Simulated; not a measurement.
## Electronic structure of CH₁₀AlN₃ in real space

Input

```
crystal:
  periodic: [false, false, false]
  atoms:
    - { symbol: Al, position_ang: [-0.040201, 1.563907, -0.444084] }
    - { symbol: "N", position_ang: [0.751535, -1.533841, -0.174278] }
    - { symbol: C, position_ang: [0.502654, -2.255309, 1.062824] }
    - { symbol: "N", position_ang: [-0.650703, 1.861924, -2.090565] }
    - { symbol: "N", position_ang: [-1.098734, 1.842692, 0.966374] }
    - { symbol: H, position_ang: [1.405986, -0.758788, -0.046329] }
    - { symbol: H, position_ang: [1.4296, 1.165598, -0.197416] }
    - { symbol: H, position_ang: [1.122075, -2.131283, -0.911802] }
    - { symbol: H, position_ang: [1.392067, -2.751969, 1.503603] }
    - { symbol: H, position_ang: [0.09027, -1.576208, 1.828358] }
    - { symbol: H, position_ang: [-0.255344, -3.037412, 0.8905] }
    - { symbol: H, position_ang: [-0.191067, 1.540506, -2.937604] }
    - { symbol: H, position_ang: [-1.578657, 2.203699, -2.322167] }
    - { symbol: H, position_ang: [-2.101496, 1.99934, 0.943521] }
    - { symbol: H, position_ang: [-0.777987, 1.866945, 1.928966] }
magnetization:
  spin_polarized: true
basis:
  gaussian: { orbitals: def2-SVP }
hamiltonian:
  xc: b3lyp
relax:
  f_tol: 0.03
  max_steps: 50
output:
  orbitals: {}
```

Command:

```sh
dft run input.yaml --threads 4 --pin off --max-ram 5120MiB --backend cpu --events-out ev --progress --plain --runs-dir out
```

The fields are those of the relaxed geometry.

Level of theory: UKS B3LYP/def2-SVP.

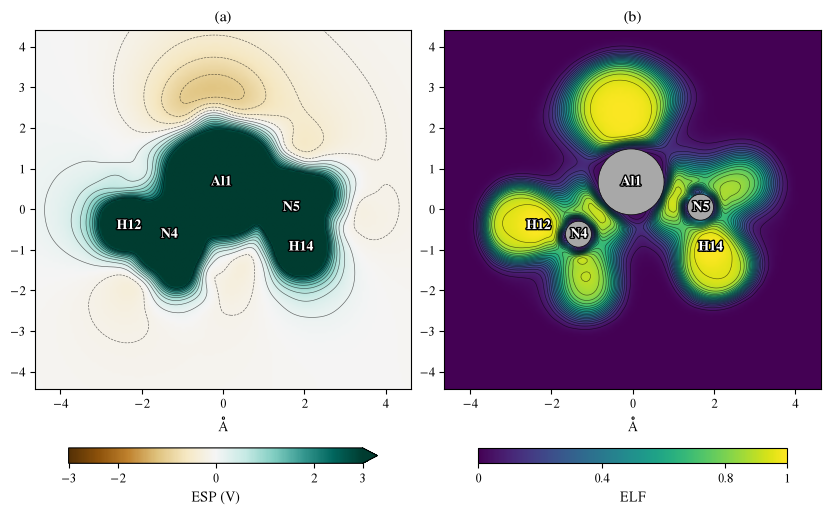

Figure 1. (a) electrostatic potential; (b) ELF on the plane of atoms N4, Al1 and N5. Grey discs cover the atomic cores in the ELF map.

Q: What does the map show?

A: Atoms in the plane: Al, N and H.
Al–N (1.82 Å): the ELF peaks at about 0.90 in the valence shell of N, 0.7 Å from its nucleus, and is about 0.65 at the midpoint.
N–H (1.02 Å): the ELF climbs to about 1 towards the hydrogen, as it does in any bond to H; an ordinary covalent bond to hydrogen.
In this plane, outside the dense part of the molecule, the potential is most negative (−1.1 V) near H7, which lies off the plane.

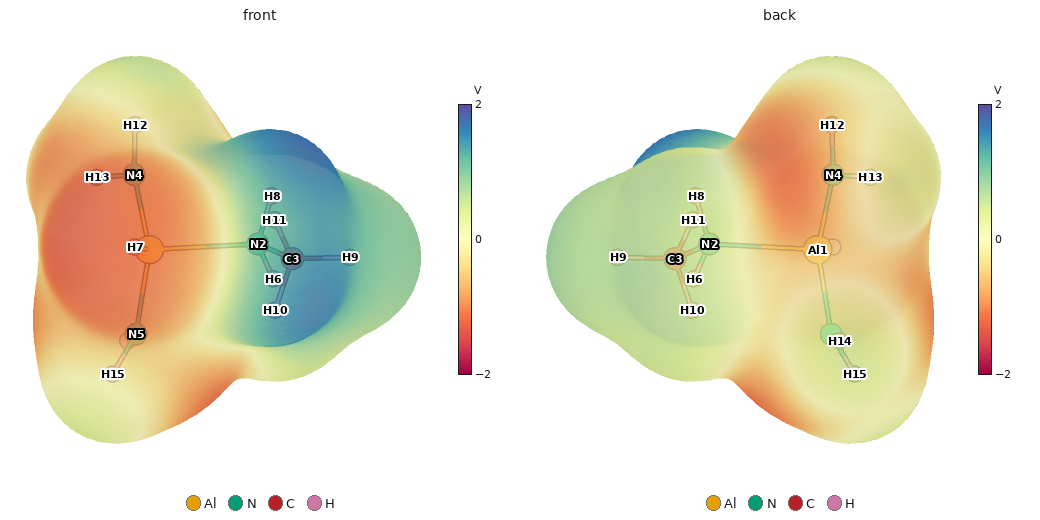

Figure 2. The molecular electrostatic potential painted on the density surface at 0.001 e/bohr³, seen from the front and from behind; the colour scale runs from red (negative) to blue (positive).

Q: Which sites attract a positive test charge, and which a negative one?

A: A positive charge is drawn to the negative regions and a negative charge to the positive ones. The most negative region (about −1.3 V) lies over H7, the most positive (about +1.7 V) over H8.

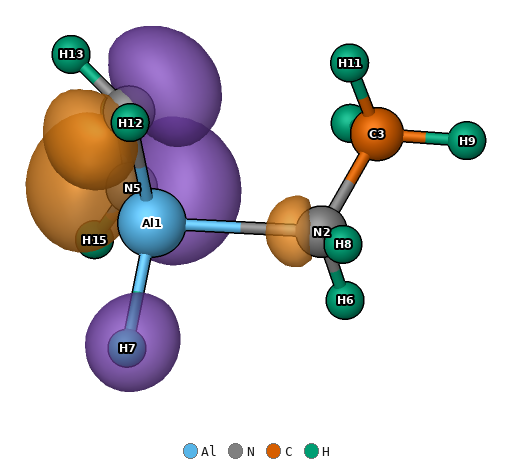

Figure 3. The HOMO−1 at ±0.15 Å⁻³ᐟ² (orange and purple are the two phases), seen from one side.

Q: What is the character of this orbital?

A: It lies mainly on N5 (about 45 %), N4 (about 25 %), Al1 (about 15 %) and H7 (about 5 %). Its energy is −5.78 eV.

Time and hardware: the B3LYP/def2-SVP relaxation behind this (15 atoms in its input) took 2.6 min of wall time on 4 threads of Arm Neoverse N1, with a peak memory of 0.4 GiB. The host was shared with other jobs. The program was a development build.
